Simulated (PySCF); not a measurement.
**C4H4O: NMR shielding calculation**

The run: NMR shielding calculation of C4H4O (1,2-butadienal). Method and program: GIAO B3LYP/pcSseg-1 NMR shielding, non-relativistic, IEF-PCM tetrahydrofuran (PySCF 2.14.0).

The geometry comes from this level: GFN2-xTB, MD frame at 3900 fs, 300 K. Figures and captions count atoms from 1; the log counts them from 0 in places.

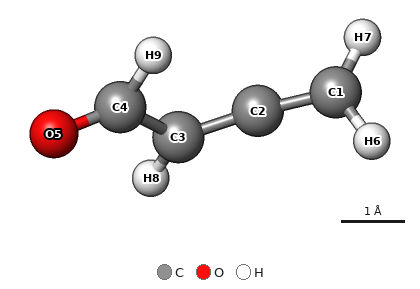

**Figure 1.** The structure as given in the input (ball-and-stick view, seen at a tilt; atoms are numbered from 1 in the order of the input). Bond lengths as drawn: C–C 1.31 to 1.48 Å, C–H 1.05 to 1.09 Å and C–O 1.19 Å.

## Summary

| quantity | value |
| --- | --- |
| outcome | converged |
| total energy | −229.960639 hartree |
| HOMO | −7.29 eV |
| LUMO | −1.89 eV |
| dipole moment | 4.55 D |
| isotropic shielding, C | −72.4 to 91.0 ppm |
| isotropic shielding, O | −284.8 ppm |
| isotropic shielding, H | 22.2 to 26.6 ppm |
| hardware | 1 CPU thread, shared host |
| wall time | 5.1 s |
| peak memory | 0.51 GiB |

## Input file
```
{"job": {"kind": "nmr", "xc": "B3LYP", "basis": "pcSseg-1", "pop": false, "solvent": "tetrahydrofuran"}, "charge": 0, "multiplicity": 1}
C     -5.334051     2.116063    -1.422160
C     -4.198393     1.530599    -1.719473
C     -2.937827     1.233701    -2.045158
C     -1.831865     1.757256    -1.211159
O     -0.664532     1.855569    -1.442915
H     -5.616699     2.962936    -2.043182
H     -5.998056     1.614416    -0.751086
H     -2.617783     0.647599    -2.853070
H     -2.320843     2.123554    -0.314182
```

The first line tells a small driver script what to run in PySCF; the rest is the geometry in Å.

Launched with:
```bash
OMP_NUM_THREADS=1 python <driver script> task.json out
```

## The program's output
```
coarse grid: 7912 points
cycle   1  E = -229.7955410346  dE =  7.363e-01  |g| = 7.705e-01  |ddm| = 2.883e+00
cycle   2  E = -229.4041649839  dE =  3.914e-01  |g| = 1.596e+00  |ddm| = 2.430e+00
cycle   3  E = -229.9041542319  dE = -5.000e-01  |g| = 1.392e-01  |ddm| = 1.905e+00
cycle   4  E = -229.9087036551  dE = -4.549e-03  |g| = 5.025e-02  |ddm| = 1.837e-01
cycle   5  E = -229.9092827602  dE = -5.791e-04  |g| = 2.076e-02  |ddm| = 5.382e-02
cycle   6  E = -229.9093815425  dE = -9.878e-05  |g| = 5.043e-03  |ddm| = 1.555e-02
cycle   7  E = -229.9093870154  dE = -5.473e-06  |g| = 1.711e-03  |ddm| = 3.855e-03
final grid: 77528 points
cycle   8  E = -229.9606301460  dE = -1.783e-05  |g| = 6.388e-03  |ddm| = 1.874e-02
cycle   9  E = -229.9606125130  dE =  1.763e-05  |g| = 1.164e-02  |ddm| = 1.429e-02
cycle  10  E = -229.9606383856  dE = -2.587e-05  |g| = 1.529e-03  |ddm| = 1.022e-02
cycle  11  E = -229.9606388499  dE = -4.644e-07  |g| = 2.141e-04  |ddm| = 1.139e-03
cycle  12  E = -229.9606388573  dE = -7.319e-09  |g| = 1.281e-04  |ddm| = 2.338e-04
cycle  13  E = -229.9606388614  dE = -4.095e-09  |g| = 2.918e-05  |ddm| = 1.215e-04
cycle  14  E = -229.9606388616  dE = -2.065e-10  |g| = 5.709e-06  |ddm| = 3.011e-05
```

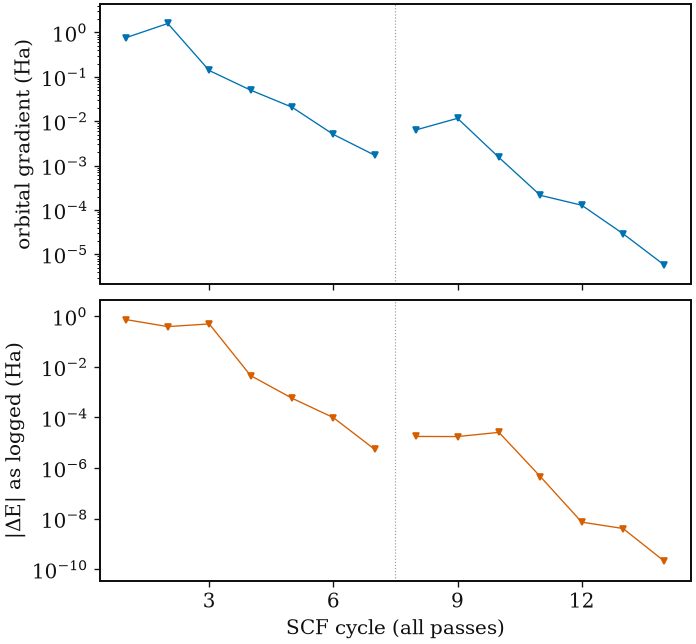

**Figure 2.** Convergence of the self-consistent field: orbital gradient and size of the energy change against the SCF cycle. The dotted line marks the change from a coarse to the final integration grid. The first 7 cycles use a coarse grid, the final grid takes over at cycle 8, and the field converges after 14 cycles in all.

```
converged SCF energy = -229.9606388616

GIAO shielding tensors (ppm)
atom      isotropic    diamagn.    paramagn.     s11        s22        s33       span
  0 C       91.017     259.406    -168.389    -15.264    128.320    159.994    175.258
  1 C      -72.351     265.752    -338.103    -96.894    -78.197    -41.962     54.932
  2 C       74.128     264.720    -190.592     18.665     73.028    130.692    112.027
  3 C      -18.746     245.609    -264.355    -94.929    -47.028     85.719    180.649
  4 O     -284.827     406.709    -691.536   -873.074   -343.858    362.451   1235.524
  5 H       25.292      24.197       1.095     23.829     24.380     27.667      3.838
  6 H       25.831      30.553      -4.723     23.570     25.222     28.700      5.130
  7 H       26.586      31.684      -5.098     25.583     25.912     28.263      2.680
  8 H       22.219      33.513     -11.294     19.449     20.976     26.231      6.782
```

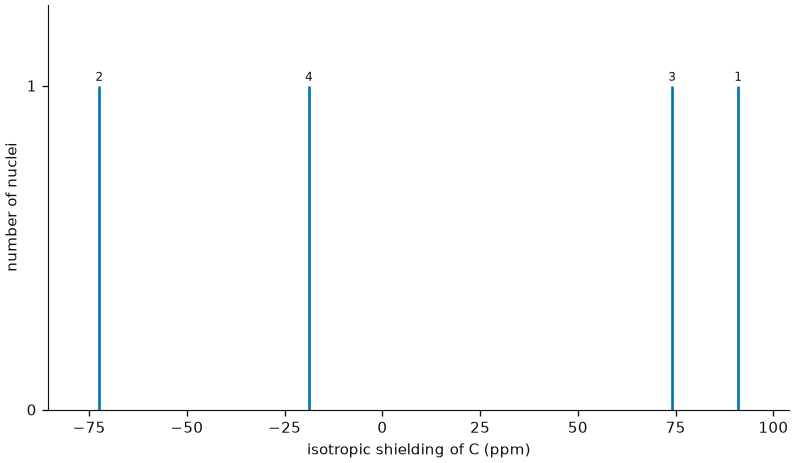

**Figure 3.** Isotropic shieldings of the carbon nuclei in this fixed geometry, labelled by atom number; shielding grows to the right, so chemical shift grows to the left. The least shielded is C2 (−72.4 ppm), the most shielded C1 (91.0 ppm).

Hardware: one thread of Intel Xeon at 2.8 GHz. The machine was shared with other jobs.
